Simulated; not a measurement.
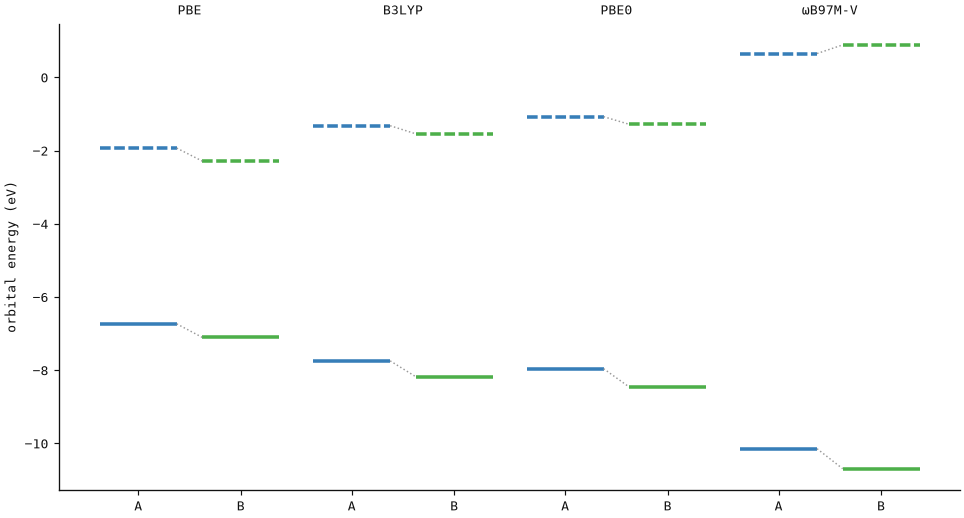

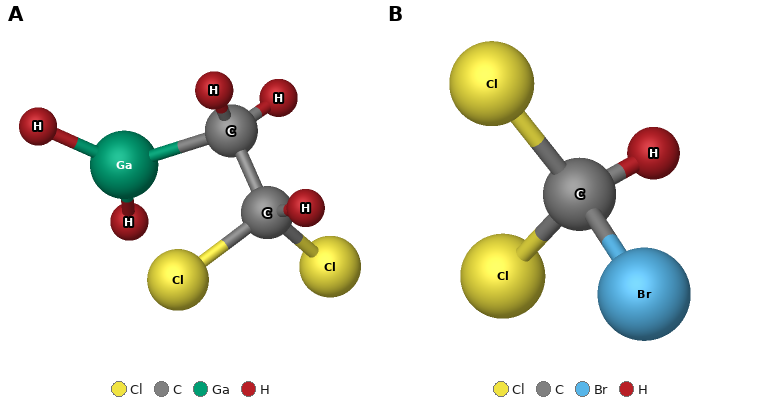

One change: A, C₂H₅Cl₂Ga (SMILES ClC(Cl)[CH2][GaH2]), becomes B, CHBrCl₂ (SMILES ClC(Cl)Br). CH₄Ga (bound through C) on C is replaced by Br. HOMO (solid) and LUMO (dashed) computed in def2-TZVPP at PBE0-D4/def2-TZVP geometries, both minima by their frequencies, gas phase. Empty levels above zero depend strongly on the basis.

What does the change do to HOMO and LUMO?

PBE: the HOMO falls by 0.37 eV, the LUMO falls by 0.36 eV, and the separation goes from 4.80 to 4.82 eV. B3LYP: the HOMO falls by 0.43 eV, the LUMO falls by 0.22 eV, and the separation goes from 6.42 to 6.64 eV. PBE0: the HOMO falls by 0.50 eV, the LUMO falls by 0.21 eV, and the separation goes from 6.89 to 7.18 eV. ωB97M-V: the HOMO falls by 0.55 eV, the LUMO rises by 0.24 eV, and the separation goes from 10.80 to 11.58 eV.

Do the functionals agree on the effect?

Not on every direction; the HOMO shift lies between −0.55 and −0.37 eV and the LUMO shift between −0.36 and 0.24 eV, while the separations themselves differ by up to 6.8 eV between functionals.

Note: one conformer of each flexible molecule.
